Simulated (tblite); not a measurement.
**SiH₂Cl₂O₂: polarizability calculation**

System: SiH₂Cl₂O₂ (Si(OH)2Cl2), SMILES O[Si](O)(Cl)Cl.
Method: GFN2-xTB, R-SCC (tblite 0.8.0).

The geometry comes from this level: GFN2-xTB.

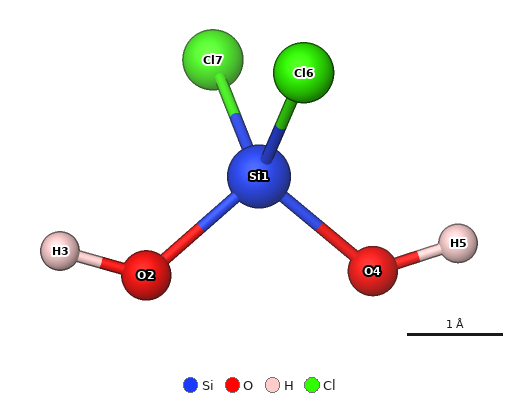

Figure 1. The structure as given in the input (ball-and-stick view, seen at a tilt; atoms are numbered from 1 in the order of the input).

The input (script.py):
```python
"""GFN2-xTB finite-field polarizability"""
import json
import numpy as np
from tblite.interface import Calculator
from tblite.library import ffi
from tblite.interface import symbols_to_numbers

symbols = list(map(str, np.loadtxt("start.xyz", skiprows=2, usecols=0, dtype=str, ndmin=1)))
numbers = np.array(symbols_to_numbers(symbols))
positions = np.loadtxt("start.xyz", skiprows=2, usecols=(1, 2, 3), ndmin=2) / 0.52917721

def dipole(field):
    tb = Calculator("GFN2-xTB", numbers, positions, charge=0, uhf=0)
    tb.set("verbosity", 0)
    tb.set("accuracy", 0.01)
    tb.add("electric-field", ffi.new("double[3]", list(field)))
    return tb.singlepoint()

F = 0.001  # field step, atomic units
result = dipole([0.0, 0.0, 0.0])
alpha = np.array([(dipole(F * v).get('dipole') - dipole(-F * v).get('dipole')) / (2 * F) for v in np.eye(3)])
print(f"E = {result.get('energy'):.8f} Eh")
print("polarizability tensor (bohr^3)")
for row in alpha:
    print("".join(f"{v:12.4f}" for v in row))
w = np.linalg.eigvalsh((alpha + alpha.T) / 2)
print("principal values", np.round(w, 3), " isotropic %.3f" % w.mean())
out = {k: np.asarray(result.get(k)).tolist() for k in ("energy", "gradient", "charges", "dipole", "orbital-energies", "orbital-occupations")}
out.update(symbols=symbols, positions=(positions * 0.529177210903).tolist(), alpha=alpha.tolist())
json.dump(out, open("results.json", "w"))
```

File start.xyz:
```
7

Si    -0.141010     0.007870    -0.099080
O     -0.023280     0.000500     1.506290
H     -0.764050    -0.133420     2.091720
O      1.408980    -0.018410    -0.532900
H      1.702560     0.088590    -1.434480
Cl    -1.061580     1.676700    -0.759100
Cl    -1.121620    -1.621830    -0.772470
```

Run on 1 thread of Intel Xeon @ 2.50GHz (Skylake/Cascade Lake), 189 GiB of memory available, shared host.

Command:
```bash
python script.py
```

Log:
```
E = -20.15632865 Eh
polarizability tensor (bohr^3)
     71.7751      1.2658      1.8762
      1.2654    120.5295     -0.3482
      1.8759     -0.3486     70.4503
principal values [ 69.103  73.088 120.564]  isotropic 87.585
```

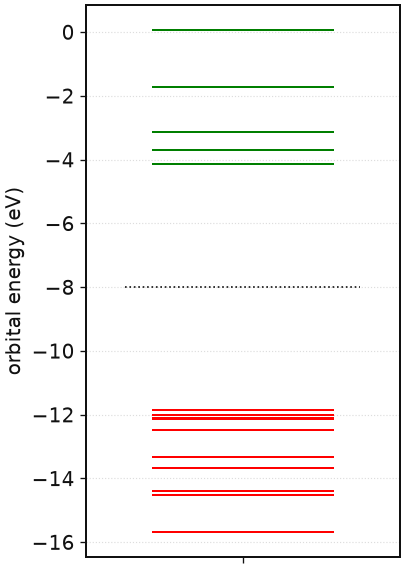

Figure 2. Orbital energies near the frontier; the dotted line parts filled from empty levels, and levels within 0.02 eV of each other stand side by side. Highest filled −11.85 eV, lowest empty −4.15 eV, 7.70 eV apart.

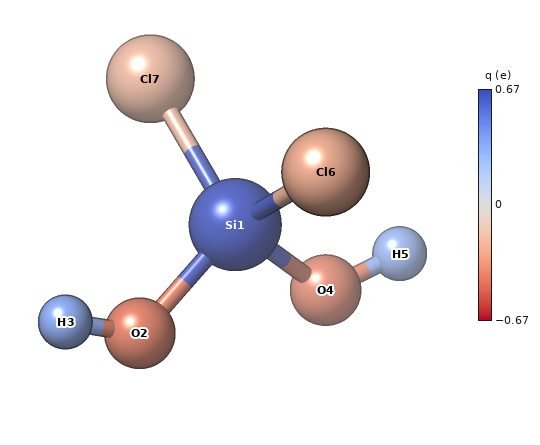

Figure 3. Mulliken charges, as the colour of each atom (ball-and-stick view, seen at a tilt; atoms are numbered from 1 in the order of the input). By element: Si +0.63, O −0.42, H +0.33 and Cl −0.23 e.

Key numbers:

- outcome: converged
- total energy: −20.156329 hartree
- basis functions: 37
- largest force: 0.035 eV/Å
- HOMO: −11.85 eV
- LUMO: −4.15 eV
- dipole moment: 0.49 D
- wall time: 0.52 s
- peak memory: 0.068 GiB
